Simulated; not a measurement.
# BCl: frequency calculation

The run: frequency calculation of BCl, SMILES [B]Cl. Method and program: CCSD(T)/cc-pVDZ, RHF.

The geometry was optimised with CCSD(T)/cc-pVDZ.

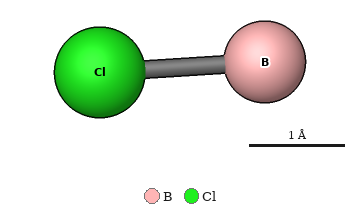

*The structure as given in the input (ball-and-stick view, seen at an oblique angle).*

The input:
```yaml
crystal:
  periodic: [false, false, false]
  atoms:
    - {symbol: B, position_ang: [0.000000, 0.000000, -0.083653]}
    - {symbol: Cl, position_ang: [-0.000000, -0.000000, 1.662183]}
basis:
  gaussian: {orbitals: cc-pVDZ}
magnetization: {spin_polarized: false}
correlation: {method: ccsd_t}
accuracy: high
scf: {omitted_lower_state_checks: [cluster_reference]}
phonons: {temperatures: {t_min: 298.15, t_max: 298.15, t_step: 1}}
```

Hardware: 1 thread of Arm Neoverse V2, 24 GiB of memory available, shared host.

Run as:
```bash
dft run input.yaml --threads 1 --pin off --max-ram 3480MiB --events-out events.jsonl --progress --plain --runs-dir runs
```

Output:
```
Functional definition: HF
  name "HF"
  exchange = exact_x
  correlation = 0
these checks for a lower state are left out or cut short: cluster_reference
632 factors; integrals over basis functions are off by at most 2.3e-9 eV
mean field evaluation 1: about -13173.5307 eV, gradient 1.1e1 eV
mean field evaluation 2: about -13173.5317 eV, gradient 1.1e1 eV
mean field evaluation 4: about -13174.0253 eV, gradient 1.3e0 eV
mean field evaluation 8: about -13174.0406 eV, gradient 6.5e-4 eV
mean field -13174.04057630 eV, -484.1370614937 hartree, gradient 1.3e-8 eV, S^2 0.000000; 0 other end points of the search recorded, 0 dependent functions left out; unrestricted orbitals would lower it
6 core orbitals not correlated: weight in the atoms' cores, before any rotation towards them, 1.000 or more for the frozen orbitals, at most 0.000 for the correlated occupied ones
reference -13174.04057630 eV, -484.1370614937 hartree; 5, 5 occupied and 21, 21 virtual orbitals, 632 factors
second order -5.33680741 eV of doubles, -0.00000000 eV of singles
cycle   1  -5.80728609 eV  change   -4.7e-1 eV  update   8.0e-2
cycle   2  -6.04447995 eV  change   -2.4e-1 eV  update   3.2e-2
cycle   3  -6.11564444 eV  change   -7.1e-2 eV  update   1.7e-2
cycle   4  -6.11202076 eV  change    3.6e-3 eV  update   4.1e-3
cycle   5  -6.11252227 eV  change   -5.0e-4 eV  update   9.3e-4
cycle   6  -6.11251754 eV  change    4.7e-6 eV  update   2.5e-4
cycle   7  -6.11253503 eV  change   -1.7e-5 eV  update   6.5e-5
cycle   8  -6.11256085 eV  change   -2.6e-5 eV  update   1.5e-5
cycle   9  -6.11255741 eV  change    3.4e-6 eV  update   3.8e-6
cycle  10  -6.11255694 eV  change    4.7e-7 eV  update   1.2e-6
cycle  11  -6.11255719 eV  change   -2.5e-7 eV  update   3.4e-7
cycle  12  -6.11255717 eV  change    2.2e-8 eV  update   9.6e-8
cycle  13  -6.11255711 eV  change    6.2e-8 eV  update   4.0e-8
cycle  14  -6.11255712 eV  change   -7.8e-9 eV  update   2.4e-8
cycle  15  -6.11255711 eV  change    1.9e-9 eV  update   1.0e-7
cycle  16  -6.11255718 eV  change   -7.0e-8 eV  update   4.5e-8
cycle  17  -6.11255720 eV  change   -1.7e-8 eV  update   1.6e-8
cycle  18  -6.11255720 eV  change    5.9e-9 eV  update   5.3e-9
cycle  19  -6.11255719 eV  change    2.3e-9 eV  update   1.5e-9
cycle  20  -6.11255719 eV  change  -3.5e-10 eV  update  5.0e-10
perturbative correction -0.18954962 eV, -0.0069658200 hartree
the calculation of the forces begins
these checks for a lower state are left out or cut short: starts, cluster_reference, orbital_swaps, neighbouring_geometries, increment
632 factors; integrals over basis functions are off by at most 2.3e-9 eV
mean field evaluation 16: about -13174.0394 eV, gradient 6.2e-2 eV
mean field -13174.04057594 eV, -484.1370614805 hartree, gradient 1.9e-8 eV, S^2 0.000000; 0 other end points of the search recorded, 0 dependent functions left out; unrestricted orbitals would lower it
[... from here on the field's lines of each further geometry are left out, up to the last ...]
6 core orbitals not correlated: weight in the atoms' cores, before any rotation towards them, 1.000 or more for the frozen orbitals, at most 0.000 for the correlated occupied ones
reference -13174.04001060 eV, -484.1370407044 hartree; 5, 5 occupied and 21, 21 virtual orbitals, 632 factors
second order -5.33659028 eV of doubles, -0.00000000 eV of singles
cycle   1  -5.80720181 eV  change   -4.7e-1 eV  update   8.0e-2
cycle   2  -6.04455765 eV  change   -2.4e-1 eV  update   3.2e-2
cycle   3  -6.11602570 eV  change   -7.1e-2 eV  update   1.7e-2
cycle   4  -6.11239659 eV  change    3.6e-3 eV  update   4.1e-3
cycle   5  -6.11290358 eV  change   -5.1e-4 eV  update   9.3e-4
cycle   6  -6.11289808 eV  change    5.5e-6 eV  update   2.5e-4
cycle   7  -6.11291380 eV  change   -1.6e-5 eV  update   6.5e-5
cycle   8  -6.11294057 eV  change   -2.7e-5 eV  update   1.5e-5
cycle   9  -6.11293683 eV  change    3.7e-6 eV  update   3.8e-6
cycle  10  -6.11293643 eV  change    4.0e-7 eV  update   1.1e-6
cycle  11  -6.11293656 eV  change   -1.2e-7 eV  update   3.2e-7
cycle  12  -6.11293647 eV  change    8.8e-8 eV  update   9.3e-8
cycle  13  -6.11293643 eV  change    3.3e-8 eV  update   3.5e-8
cycle  14  -6.11293647 eV  change   -3.2e-8 eV  update   2.3e-8
cycle  15  -6.11293598 eV  change    4.9e-7 eV  update   1.2e-7
cycle  16  -6.11293582 eV  change    1.6e-7 eV  update   4.9e-8
cycle  17  -6.11293578 eV  change    4.1e-8 eV  update   1.8e-8
cycle  18  -6.11293577 eV  change    1.1e-8 eV  update   8.4e-9
cycle  19  -6.11293576 eV  change    3.5e-9 eV  update   3.8e-9
cycle  20  -6.11293576 eV  change   2.9e-10 eV  update  8.7e-10
perturbative correction -0.18966901 eV, -0.0069702075 hartree
the calculation of the forces begins
these checks for a lower state are left out or cut short: starts, cluster_reference, orbital_swaps, neighbouring_geometries, increment
632 factors; integrals over basis functions are off by at most 2.3e-9 eV
mean field -13174.04100820 eV, -484.1370773655 hartree, gradient 6.4e-8 eV, S^2 0.000000; 0 other end points of the search recorded, 0 dependent functions left out; unrestricted orbitals would lower it
6 core orbitals not correlated: weight in the atoms' cores, before any rotation towards them, 1.000 or more for the frozen orbitals, at most 0.000 for the correlated occupied ones
reference -13174.04100820 eV, -484.1370773655 hartree; 5, 5 occupied and 21, 21 virtual orbitals, 632 factors
second order -5.33702291 eV of doubles, -0.00000000 eV of singles
cycle   1  -5.80736750 eV  change   -4.7e-1 eV  update   8.0e-2
cycle   2  -6.04439751 eV  change   -2.4e-1 eV  update   3.2e-2
cycle   3  -6.11525977 eV  change   -7.1e-2 eV  update   1.7e-2
cycle   4  -6.11163899 eV  change    3.6e-3 eV  update   4.1e-3
cycle   5  -6.11213858 eV  change   -5.0e-4 eV  update   9.3e-4
cycle   6  -6.11213509 eV  change    3.5e-6 eV  update   2.5e-4
cycle   7  -6.11215244 eV  change   -1.7e-5 eV  update   6.5e-5
cycle   8  -6.11217846 eV  change   -2.6e-5 eV  update   1.5e-5
cycle   9  -6.11217571 eV  change    2.8e-6 eV  update   3.8e-6
cycle  10  -6.11217530 eV  change    4.1e-7 eV  update   1.2e-6
cycle  11  -6.11217527 eV  change    3.3e-8 eV  update   3.4e-7
cycle  12  -6.11217516 eV  change    1.0e-7 eV  update   9.5e-8
cycle  13  -6.11217520 eV  change   -3.3e-8 eV  update   4.2e-8
cycle  14  -6.11217516 eV  change    4.1e-8 eV  update   2.5e-8
cycle  15  -6.11217494 eV  change    2.2e-7 eV  update   1.0e-7
cycle  16  -6.11217490 eV  change    4.0e-8 eV  update   4.3e-8
cycle  17  -6.11217489 eV  change    1.3e-8 eV  update   1.8e-8
cycle  18  -6.11217489 eV  change   -1.8e-9 eV  update   8.2e-9
cycle  19  -6.11217489 eV  change   -3.2e-9 eV  update   2.1e-9
cycle  20  -6.11217489 eV  change   -1.7e-9 eV  update  5.6e-10
cycle  21  -6.11217489 eV  change  -7.1e-10 eV  update  2.5e-10
perturbative correction -0.18943035 eV, -0.0069614369 hartree
the calculation of the forces begins
Total energy: -13180.34268311 eV, -484.3686596473 hartree
Atom 0 at     0.000000     0.000000    -0.083653 Å, force     0.000000    -0.000000    -0.000268 eV/Å
Atom 1 at     0.000000     0.000000     1.662183 Å, force    -0.000000     0.000000     0.000268 eV/Å
Dipole moment:     0.000000     0.000000     0.255956 e Å
Vibrations: 849.57 cm⁻¹, zero-point energy 0.052667 eV
Checks for a lower state left out: cluster_reference
```

Summary:

- outcome: converged
- total energy: −484.368660 hartree
- SCF energy: −484.137061 hartree
- MP2 energy: −484.333186 hartree
- CCSD energy: −484.361694 hartree
- correlation energy: −0.231598 hartree
- (T) correction: −0.006966 hartree
- basis functions: 32
- largest force: 0.000 eV/Å
- T1 diagnostic: 0.017
- SCF solution under orbital rotations: stable within restricted orbitals
- zero-point energy: 0.001935 hartree
- wavenumbers, lowest and highest: 850 cm⁻¹
- wall time: 11 s
- peak memory: 0.1 GiB
